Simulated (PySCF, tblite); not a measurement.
**C5H9Ge2NO: geometry, infrared bands and NMR shifts**

Wanted: the infrared bands and NMR shifts of C5H9Ge2NO (`CC#[C][GeH2][O][CH2][GeH2][C]#N`), by calculation.

Computed with tblite 0.8.0 and PySCF 2.14.0, with density-fitted response routines of our own, on a single molecule in the gas phase. Atoms are numbered from 0 throughout.

## Step 1: The molecule as given

18 atoms, charge 0, multiplicity 1; geometry from: force field or distance geometry start.

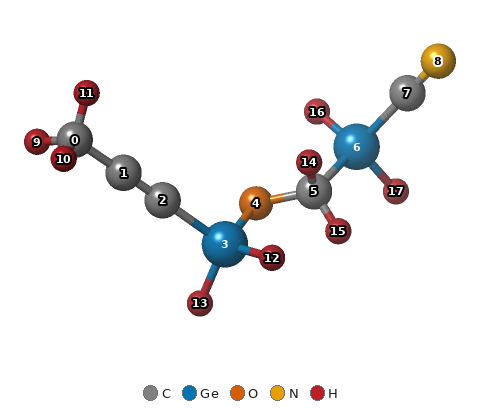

The starting geometry (carbon grey, germanium blue, oxygen orange, nitrogen amber, hydrogen red), atoms numbered; sticks join atoms by distance.

## Step 2: Optimising the geometry with GFN2-xTB

Job settings and geometry (Å):

```
{"job": {"kind": "relax", "xc": "GFN2-xTB", "basis": "xTB"}, "charge": 0, "multiplicity": 1}
C      4.288900     0.919700     0.709200
C      3.090600     0.321900     0.077800
C      2.120200    -0.195600    -0.427700
Ge     0.599700    -0.973600    -1.272200
O     -0.679000    -1.208100    -0.041900
C     -1.751400    -0.382500    -0.443800
Ge    -3.262500    -0.471000     0.753000
C     -4.068200     1.253200     0.895900
N     -4.559200     2.288700     0.978300
H      4.797400     0.142400     1.300100
H      4.964200     1.329700    -0.086800
H      3.995700     1.731800     1.406900
H      0.077600    -0.066100    -2.416000
H      1.024700    -2.339400    -1.891700
H     -1.339700     0.657400    -0.360800
H     -2.089300    -0.617200    -1.456700
H     -2.902900    -0.957600     2.186200
H     -4.315600    -1.427400     0.078600
```

Started as:

```sh
OMP_NUM_THREADS=1 python probes_run.py task.json out
```

The driver reads the jobs from task.json and runs them one after another.

Log:

```text
step      E/eV     max force
  0    -707.30766    1.645
  1    -707.43284    1.788
  2    -707.42866    3.662
  3    -707.56923    0.521
  4    -707.58541    1.227
  5    -707.61747    0.908
  6    -707.63568    0.503
  7    -707.64964    0.287
  8    -707.66021    0.300
  9    -707.67409    0.406
 10    -707.68664    0.413
 11    -707.69688    0.305
 12    -707.70505    0.211
 13    -707.71224    0.226
 14    -707.71914    0.210
 15    -707.72621    0.197
 16    -707.73337    0.236
 17    -707.74094    0.249
 18    -707.74841    0.251
 19    -707.75499    0.278
 20    -707.76093    0.188
 21    -707.76621    0.204
 22    -707.77095    0.198
 23    -707.77558    0.262
 24    -707.77961    0.243
 25    -707.78281    0.141
 26    -707.78543    0.136
 27    -707.78792    0.145
 28    -707.79083    0.165
 29    -707.79413    0.144
 30    -707.79743    0.165
 31    -707.80083    0.152
 32    -707.80497    0.154
 33    -707.81055    0.214
 34    -707.81777    0.261
 35    -707.82596    0.258
 36    -707.83389    0.170
 37    -707.84146    0.206
 38    -707.84978    0.286
 39    -707.85710    0.301
 40    -707.85974    0.201
 41    -707.86180    0.230
 42    -707.86375    0.085
 43    -707.86472    0.080
 44    -707.86690    0.156
 45    -707.86882    0.108
 46    -707.87133    0.165
 47    -707.87323    0.124
 48    -707.87559    0.136
 49    -707.87792    0.129
 50    -707.88063    0.121
 51    -707.88280    0.217
 52    -707.88427    0.103
 53    -707.88515    0.084
 54    -707.88604    0.089
 55    -707.88731    0.100
 56    -707.88928    0.223
 57    -707.89162    0.166
 58    -707.89382    0.326
 59    -707.89539    0.112
 60    -707.89691    0.092
 61    -707.89803    0.073
 62    -707.89919    0.109
 63    -707.90029    0.122
 64    -707.90140    0.097
 65    -707.90242    0.088
 66    -707.90337    0.079
 67    -707.90406    0.062
 68    -707.90450    0.076
 69    -707.90482    0.070
 70    -707.90515    0.051
 71    -707.90560    0.063
 72    -707.90616    0.076
 73    -707.90670    0.069
 74    -707.90709    0.045
 75    -707.90740    0.046
 76    -707.90778    0.052
 77    -707.90840    0.085
 78    -707.90923    0.097
 79    -707.90998    0.068
 80    -707.91043    0.060
 81    -707.91072    0.051
 82    -707.91100    0.043
 83    -707.91135    0.073
 84    -707.91169    0.041
 85    -707.91196    0.047
 86    -707.91218    0.045
 87    -707.91242    0.041
 88    -707.91271    0.068
 89    -707.91301    0.047
 90    -707.91329    0.047
 91    -707.91359    0.049
 92    -707.91401    0.076
 93    -707.91468    0.104
 94    -707.91564    0.103
 95    -707.91668    0.072
 96    -707.91742    0.056
 97    -707.91783    0.077
 98    -707.91811    0.066
 99    -707.91845    0.043
100    -707.91904    0.062
101    -707.91958    0.078
102    -707.92010    0.084
103    -707.92054    0.075
104    -707.92086    0.036
105    -707.92105    0.039
106    -707.92117    0.032
107    -707.92130    0.048
108    -707.92140    0.054
109    -707.92147    0.023
110    -707.92152    0.015
111    -707.92156    0.015
112    -707.92161    0.020
113    -707.92167    0.019
114    -707.92173    0.018
115    -707.92178    0.016
116    -707.92183    0.016
117    -707.92187    0.016
118    -707.92191    0.015
119    -707.92194    0.014
120    -707.92198    0.012
121    -707.92203    0.014
122    -707.92208    0.018
123    -707.92212    0.017
124    -707.92216    0.016
125    -707.92219    0.018
126    -707.92224    0.021
127    -707.92231    0.021
128    -707.92239    0.019
129    -707.92247    0.021
130    -707.92257    0.021
131    -707.92268    0.024
132    -707.92278    0.021
133    -707.92286    0.017
134    -707.92292    0.020
135    -707.92299    0.021
136    -707.92312    0.029
137    -707.92328    0.035
138    -707.92344    0.034
139    -707.92356    0.023
140    -707.92364    0.026
141    -707.92372    0.026
142    -707.92382    0.024
143    -707.92392    0.023
144    -707.92403    0.024
145    -707.92416    0.026
146    -707.92432    0.026
147    -707.92445    0.026
148    -707.92453    0.027
149    -707.92459    0.022
150    -707.92466    0.020
151    -707.92476    0.024
152    -707.92488    0.034
153    -707.92504    0.049
154    -707.92523    0.050
155    -707.92544    0.035
156    -707.92563    0.054
157    -707.92580    0.048
158    -707.92594    0.049
159    -707.92611    0.043
160    -707.92630    0.048
161    -707.92651    0.041
162    -707.92675    0.036
163    -707.92693    0.032
164    -707.92711    0.029
165    -707.92726    0.034
166    -707.92738    0.025
167    -707.92743    0.041
168    -707.92747    0.019
169    -707.92750    0.013
170    -707.92753    0.016
171    -707.92758    0.022
172    -707.92765    0.022
173    -707.92773    0.019
174    -707.92779    0.013
175    -707.92783    0.018
176    -707.92784    0.011
177    -707.92786    0.012
178    -707.92787    0.010
```

Hardware: 1 thread of Arm Neoverse N1, shared host.

Step by step: (not every step is listed) (the energy doesn't fall at every step)

```
step  energy from step 0 (eV)  largest force (eV/Å)
   0                   0.0000                1.6446
   1                  -0.1252                1.7883
   2                  -0.1210                3.6624
   3                  -0.2616                0.5214
   4                  -0.2777                1.2270
   5                  -0.3098                0.9080
   6                  -0.3280                0.5029
   7                  -0.3420                0.2867
   8                  -0.3525                0.3000
  24                  -0.4719                0.2433
  40                  -0.5521                0.2013
  56                  -0.5816                0.2234
  72                  -0.5985                0.0763
  88                  -0.6050                0.0679
 104                  -0.6132                0.0358
 120                  -0.6143                0.0115
 136                  -0.6155                0.0289
 152                  -0.6172                0.0345
 168                  -0.6198                0.0195
 173                  -0.6201                0.0193
 174                  -0.6201                0.0127
 175                  -0.6202                0.0178
 176                  -0.6202                0.0111
 177                  -0.6202                0.0122
 178                  -0.6202                0.0100
```

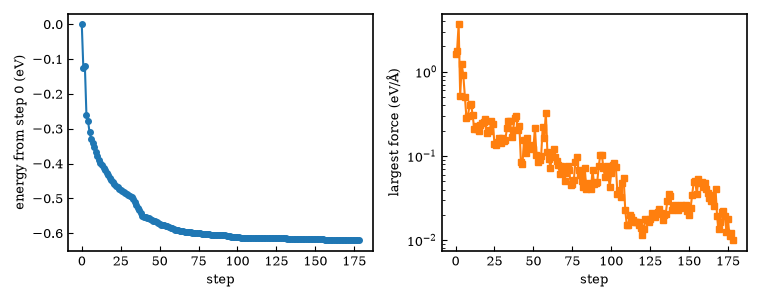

Energy and largest force along the relaxation.

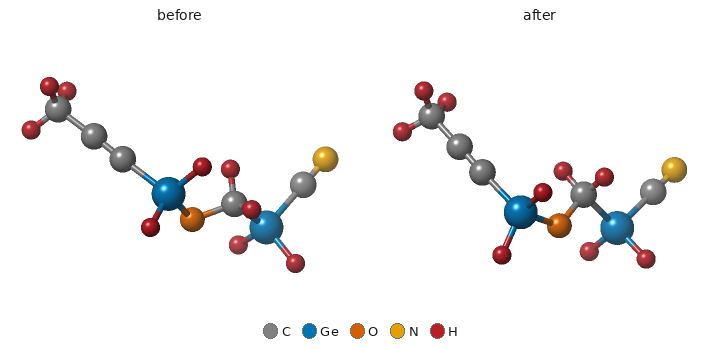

Before and after, at one scale.

Close pairs (by a distance rule), those that changed most:

```
   bond  before (Å)  after (Å)  change (Å)
Ge6–H17       1.574      1.499      -0.076
Ge3–H13       1.559      1.492      -0.066
Ge6–H16       1.556      1.498      -0.057
 C5–Ge6       1.930      1.978      +0.048
Ge3–H12       1.551      1.510      -0.041
  C0–C1       1.481      1.444      -0.036
 C0–H10       1.121      1.090      -0.032
 C5–H14       1.122      1.096      -0.025
```

The end geometry stands in the next job.

## Step 3: Harmonic vibrations with GFN2-xTB

Job settings and geometry (Å):

```
{"job": {"kind": "ir", "xc": "GFN2-xTB", "basis": "xTB"}, "charge": 0, "multiplicity": 1}
C      3.759644     1.065533     0.704484
C      2.796651     0.255946    -0.004927
C      2.010675    -0.430182    -0.611740
Ge     0.691680    -1.460406    -1.504811
O     -0.846912    -1.254380    -0.654149
C     -1.398590     0.017243    -0.383572
Ge    -3.012523    -0.387797     0.685460
C     -3.941912     1.216001     1.187921
N     -4.480440     2.183422     1.479480
H      4.371870     0.434312     1.347489
H      4.405236     1.582161    -0.005005
H      3.245362     1.803564     1.319275
H      0.534873    -0.964962    -2.922298
H      0.868898    -2.937121    -1.382547
H     -0.693558     0.649504     0.169016
H     -1.656734     0.546812    -1.308155
H     -2.671494    -1.095802     1.961022
H     -3.991486    -1.217530    -0.088600
```

Log:

```text
mode    cm-1     km/mol
  1     -33.6      0.02
  2      16.0      0.75
  3      21.9      1.82
  4      44.7      4.53
  5      58.5      1.61
  6     106.1      4.75
  7     127.4      1.01
  8     143.8      8.33
  9     145.1     10.47
 10     252.0     25.68
 11     254.3      7.40
 12     309.3      0.32
 13     315.0      5.86
 14     333.7     12.33
 15     397.8     22.74
 16     415.9     36.52
 17     466.6     42.25
 18     476.0    115.37
 19     514.5     86.64
 20     590.5     34.14
 21     594.3    102.59
 22     633.0     91.64
 23     677.4    396.87
 24     688.5     84.61
 25     778.2    169.64
 26     790.5     86.48
 27     816.7    168.57
 28    1013.2      4.05
 29    1014.4      5.64
 30    1029.5    128.02
 31    1067.2      0.03
 32    1182.0     17.22
 33    1246.1      8.87
 34    1381.0      5.81
 35    1443.3      8.30
 36    1443.8      8.30
 37    1452.7      0.42
 38    1910.4    327.04
 39    1992.2    180.97
 40    2045.2    378.69
 41    2048.9    411.91
 42    2298.2    202.62
 43    2334.0     51.89
 44    2861.4     49.81
 45    2884.1     30.89
 46    3008.8     13.38
 47    3010.0     12.63
 48    3015.5     16.35
```

Hardware: 1 thread of Arm Neoverse N1, shared host.

The strongest bands and the atoms that carry them (share of the mass-weighted mode):

```csv
cm⁻¹,km/mol,atoms
677,396.9,"H16 26 %, H17 24 %, C5 19 %, H13 18 %"
778,169.6,"H12 45 %, H13 43 %"
817,168.6,"H17 48 %, H16 48 %"
1910,327.0,H12 96 %
1992,181.0,"H17 52 %, H16 47 %"
2045,378.7,"H16 49 %, H17 45 %"
2049,411.9,H13 91 %
2298,202.6,"C1 54 %, C2 44 %"
```

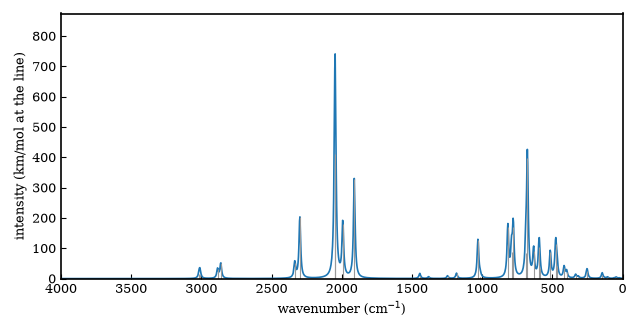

The infrared spectrum from these modes, unscaled. Lines are broadened to a width of 14 cm⁻¹ (Lorentzian).

## Step 4: NMR shieldings: PBE0/pcSseg-1

The job, as its differences from that of step 3:

```diff
@@ -1,2 +1,2 @@
-{"job": {"kind": "ir", "xc": "GFN2-xTB", "basis": "xTB"}, "charge": 0, "multiplicity": 1}
+{"job": {"kind": "nmr", "xc": "PBE0", "basis": "pcSseg-1"}, "charge": 0, "multiplicity": 1}
 C      3.759644     1.065533     0.704484
```

Level: GIAO PBE0/pcSseg-1 NMR shielding, non-relativistic, gas phase.

Log:

```text
coarse grid: 73280 points
cycle   1  E = -4478.2557881257  dE = -2.903e-01  |g| = 1.454e+00  |ddm| = 4.584e+00
cycle   2  E = -4477.9122688283  dE =  3.435e-01  |g| = 1.931e+00  |ddm| = 2.154e+00
cycle   3  E = -4478.4262417303  dE = -5.140e-01  |g| = 4.861e-01  |ddm| = 1.578e+00
cycle   4  E = -4478.4699426883  dE = -4.370e-02  |g| = 1.460e-01  |ddm| = 3.381e-01
cycle   5  E = -4478.4726800153  dE = -2.737e-03  |g| = 7.825e-02  |ddm| = 1.140e-01
cycle   6  E = -4478.4738871869  dE = -1.207e-03  |g| = 7.147e-03  |ddm| = 5.604e-02
cycle   7  E = -4478.4738938462  dE = -6.659e-06  |g| = 2.421e-03  |ddm| = 7.101e-03
final grid: 152664 points
cycle   8  E = -4478.4739407395  dE =  1.907e-06  |g| = 3.726e-03  |ddm| = 4.402e-03
cycle   9  E = -4478.4739313942  dE =  9.345e-06  |g| = 7.212e-03  |ddm| = 7.098e-03
cycle  10  E = -4478.4739437687  dE = -1.237e-05  |g| = 1.001e-03  |ddm| = 5.058e-03
cycle  11  E = -4478.4739440216  dE = -2.530e-07  |g| = 8.070e-05  |ddm| = 7.319e-04
cycle  12  E = -4478.4739440230  dE = -1.375e-09  |g| = 1.496e-05  |ddm| = 5.934e-05
cycle  13  E = -4478.4739440231  dE = -4.275e-11  |g| = 5.006e-06  |ddm| = 1.614e-05
converged SCF energy = -4478.4739440231

GIAO shielding tensors (ppm)
atom      isotropic    diamagn.    paramagn.     s11        s22        s33       span
  0 C      181.162     251.928     -70.765    172.533    172.780    198.173     25.640
  1 C       70.431     272.497    -202.066    -30.663    -22.770    264.726    295.389
  2 C      107.080     271.183    -164.103     19.811     29.197    272.234    252.423
  3 Ge    1398.494    2755.925   -1357.432   1305.821   1324.399   1565.262    259.441
  4 O      337.478     403.907     -66.429    293.816    347.385    371.233     77.417
  5 C      127.218     251.060    -123.842     87.467    107.840    186.348     98.881
  6 Ge    1555.563    2753.665   -1198.102   1469.707   1562.160   1634.823    165.116
  7 C       65.237     262.943    -197.705    -49.117    -47.120    291.949    341.067
  8 N      -95.748     337.256    -433.004   -297.271   -295.492    305.521    602.792
  9 H       29.589      26.575       3.014     24.514     27.664     36.588     12.074
 10 H       29.560      25.736       3.824     24.444     27.700     36.537     12.093
 11 H       29.552      32.891      -3.340     24.293     28.401     35.961     11.668
 12 H       26.599      28.838      -2.239     19.913     22.024     37.860     17.946
 13 H       26.821      28.517      -1.696     19.659     22.078     38.725     19.066
 14 H       27.114      36.112      -8.999     20.748     29.802     30.790     10.042
 15 H       27.554      32.083      -4.529     22.163     28.155     32.343     10.180
 16 H       27.500      28.408      -0.908     20.909     23.140     38.451     17.542
 17 H       27.485      26.850       0.636     20.652     23.019     38.786     18.134
```

Run time: 2 min. Hardware: 1 thread of Arm Neoverse N1, shared host; peak memory 1.2 GiB.

Shifts follow as δ = σ(reference) − σ, with reference shieldings (ppm) from runs at the same level and on the same kind of geometry: 1H TMS 31.72, 13C TMS 186.9, 15N NH3 267.7, 17O H2O 336.1, 73Ge GeMe4 1331. The references are single molecules in the gas phase, so shifts against H2O, NH3, PH3, H3PO4 or CFCl3 are not on the usual liquid scales and can be off by tens of ppm. Atoms listed in one row are averaged.

```csv
atoms,environment,σ (ppm),δ (ppm)
C7,nitrile carbon,65.2,121.7
C1,alkyne carbon,70.4,116.5
C2,alkyne carbon,107.1,79.8
C5,sp3 CH2 bonded to Ge and O,127.2,59.7
C0,propargylic methyl carbon,181.2,5.8
"H12, H13","hydrogen on a germanium bonded to C, O",26.71,5.01
"H14, H15",hydrogen on an sp3 CH2 bonded to Ge and O,27.33,4.38
"H16, H17",hydrogen on a germanium bonded to 2 C,27.49,4.22
"H9, H10, H11",hydrogen on a propargylic methyl carbon,29.57,2.15
Ge3,"germanium bonded to C, O, 2 H",1398,-68
Ge6,"germanium bonded to 2 C, 2 H",1556,-225
O4,"oxygen bonded to C, Ge",337.5,-1.4
N8,nitrile nitrogen,-95.7,363.5
```

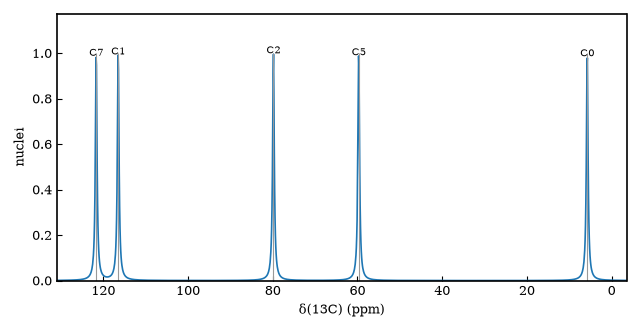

13C lines at the computed shifts, without couplings. Lines are broadened to a width of 0.46 ppm (Lorentzian).

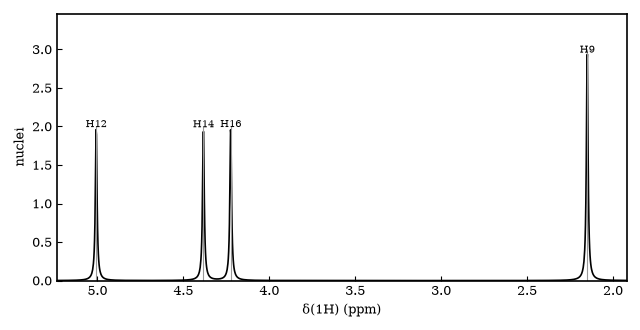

1H lines at the computed shifts, without couplings. Lines are broadened to a width of 0.01 ppm (Lorentzian).

Charges from the same density, by scheme (e):

```csv
atoms,Mulliken,IAO,Hirshfeld,ESP fit
C0,-0.15,-0.44,-0.09,-0.57
C1,-0.22,0.02,-0.02,0.25
C2,-0.42,-0.38,-0.19,-0.47
Ge3,0.81,0.90,0.44,0.58
O4,-0.74,-0.62,-0.24,-0.40
C5,-0.18,-0.28,-0.07,0.03
Ge6,0.55,0.67,0.39,0.22
C7,-0.20,-0.14,-0.04,0.20
N8,-0.23,-0.21,-0.21,-0.41
```

Hirshfeld charges:

C0 -0.09; C1 -0.02; C2 -0.19; Ge3 0.44; O4 -0.24; C5 -0.07; Ge6 0.39; C7 -0.04; N8 -0.21; H9 0.07; H10 0.07; H11 0.07; H12 -0.06; H13 -0.05; H14 0.03; H15 0.04; H16 -0.05; H17 -0.05

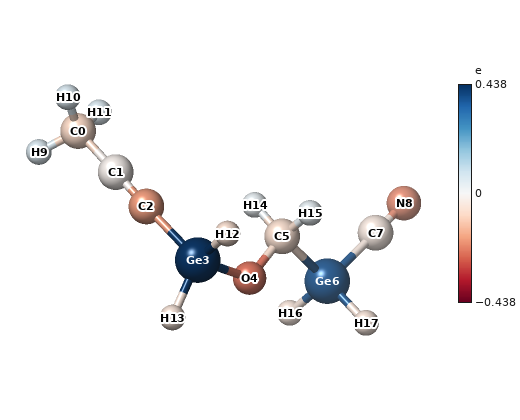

Hirshfeld charges, as colours on the atoms.

Mayer bond orders: C0–C1 1.16, C1–C2 2.73, C2–Ge3 0.85, Ge3–O4 0.79, O4–C5 0.87, C5–Ge6 0.94, Ge6–C7 0.76, C7–N8 2.97.

## Step 5: Summary of results

| quantity | value |
| --- | --- |
| strongest single infrared mode (GFN2-xTB) | 2049 cm⁻¹, 412 km/mol |
| zero-point energy (GFN2-xTB) | 71.0 kcal/mol |
| 13C shifts against TMS (PBE0/pcSseg-1) | 121.7, 116.5, 79.8, 59.7, 5.8 ppm |
| 1H shifts against TMS (PBE0/pcSseg-1, means over atoms taken as alike) | 5.01, 4.38, 4.22, 2.15 ppm |
| 73Ge shifts against GeMe4 (PBE0/pcSseg-1) | -68, -225 ppm |
| 17O shifts against H2O (PBE0/pcSseg-1) | -1.4 ppm |
| 15N shifts against NH3 (PBE0/pcSseg-1) | 363.5 ppm |

What this shows: The optimisation took 178 steps and gained 0.620 eV; among the close pairs (by a distance rule), Ge6–H17 changed most, from 1.574 to 1.499 Å. The lowest mode is imaginary (34i cm⁻¹), so the xTB geometry is not a minimum. GFN2-xTB is a fitted tight-binding method: band positions and strengths are rough. Its intensities can rank the bands wrongly. C7 (nitrile carbon) lies farthest downfield among carbon, at 121.7 ppm; C≡N carbons fall here, among the sp2 signals but without a proton. At PBE0/pcSseg-1: Shielding is most anisotropic at N8 (span 603 ppm, paramagnetic term -433 ppm). Spin-orbit coupling is left out, which matters for shieldings and couplings at and beside the heavy atoms.
